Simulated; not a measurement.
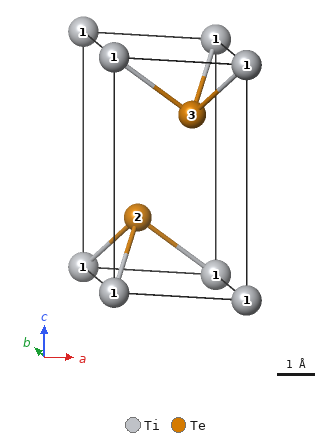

**Figure 1.** The input geometry (ball-and-stick view of the cell of the calculation, seen slightly off an axis; atoms are numbered from 1 in the order of the input). Near neighbours in the crystal (not all of them lie inside the picture): Ti has 6 Te at 2.77 Å; Te has 3 Ti at 2.77 Å.

## TiTe2: Wannier-function calculation

- system: TiTe2 (3 atoms in the cell)
- method: DFT, PBE, plane waves, PAW

The structure was built on a prototype by a generator. The geometry comes from this level: r2scan-rvv10.

Input file:
```yaml
crystal:
  lattice:
    - [3.7908320878, 0.0, 0.0]
    - [-1.8954160439, 3.2829568895, 0.0]
    - [0.0, 0.0, 6.55416263]
  atoms:
    - { symbol: Ti, position: [0.0, 0.0, 0.0] }
    - { symbol: Te, position: [0.3333333333, 0.6666666667, 0.2578174199] }
    - { symbol: Te, position: [0.6666666667, 0.3333333333, 0.7421825801] }
kpoints:
  mp_grid: { grid: [6, 6, 4] }
  band_path:
    path:
      - [[0.0, 0.0, 0.0], [0.5, -3.250322388324e-17, 5.495365771619e-18], [0.3333333333333, 0.3333333333333, 1.099073154326e-17], [0.0, 0.0, 0.0], [-8.17934268069e-46, -1.096825587519e-35, 0.5], [0.5, -3.111320004379e-17, 0.5], [0.3333333333333, 0.3333333333333, 0.5], [-8.17934268069e-46, -1.096825587519e-35, 0.5]]
      - [[0.5, -3.111320004379e-17, 0.5], [0.5, -3.250322388324e-17, 5.495365771619e-18]]
      - [[0.3333333333333, 0.3333333333333, 0.5], [0.3333333333333, 0.3333333333333, 1.099073154326e-17]]
    npoints: 10
hamiltonian:
  xc: pbe
scf:
  occupations: { method: fermi_dirac, width: 0.02 }
  n_extra_bands: 7
output:
  forces: false
  stress: false
  eigenvalues: true
  wannier:
    kmesh: [6, 6, 4]
    projections: [{ species: Ti, l: f }]
    minimise: true
    write_hr: true
    conv_tol: 1.0e-08
    max_iter: 1000
    disentanglement: { window: [-15.59, 26.41], frozen_window: [2.41, 11.91] }
```

Hardware: 4 threads of Arm Neoverse N1, 60 GiB of memory available, shared host.

Launched with:
```bash
dft run input.yaml --threads 4 --pin off --max-ram 3686MiB --backend cpu --events-out ev --progress --plain --runs-dir out
```

The program's output:
```
Error: inconsistent input (output.wannier.projections): the file of Ti doesn't list 4f, and it can't be added: PBE doesn't bind the shell 4f of the free atom, whose level lies at +1.05 eV. Type an atom or ion with it (hamiltonian.pseudopotentials.projection_atoms), take another file or name another shell
```

What the run reported:

```json
{"quantity": "outcome", "value": "refused by the program"}
{"quantity": "space group (tolerance 0.01 Å)", "value": "P-3m1 (164)"}
```

What went wrong:

Some settings of this run were drawn to be unusual or wrong. The program refused the input: “inconsistent input (output.wannier.projections): the file of Ti doesn't list 4f, and it can't be added: PBE doesn't bind the shell 4f of the free atom, whose level lies at +1.05 eV. Type an atom or ion with it (hamiltonian.pseudopotentials.projection_atoms), take another file or name another shell”

The run behind this (3 atoms in its input) lasted 0.1 s of wall time on 4 threads of Arm Neoverse N1. The machine was shared, and the program was a development build.
